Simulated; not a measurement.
# Distances in amorphous silicon

Amorphous silicon at 2.27 g/cm³. The cell comes from a melt at 2500 K, run with the EDIP potential (1998) and cooled to 500 K at 50 K/ps. After that cell and atoms were relaxed with PBE, which took the density from 2.32 to 2.27 g/cm³. g(r) compares the number of pairs at each distance with that of a uniform spread of atoms; distances are smeared by 0.05 Å.

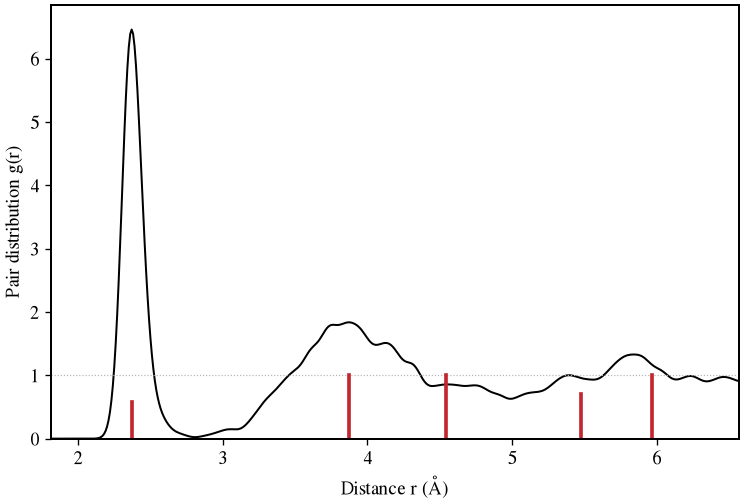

g(r) of Si–Si peaks at 2.4 Å. Counted to 2.8 Å, a Si atom has 4.1 Si neighbours on average, and 0.1 Å less makes that 4.0. Bars mark the neighbour shells that the diamond structure has at this density, taller where they hold more atoms. The second peak, at 3.9 Å, stands near the second shell but is broad; the third shell, at 4.5 Å, has no peak of its own. The curves end at 6.6 Å, half the width of the periodic box.

Values given without a source come from calculations.

Run time: 19 min on 4 threads of Arm Neoverse V1, shared host (cell relaxation, PBE, Si, 128 atoms, k-mesh 1×1×1, cutoff 420 eV).
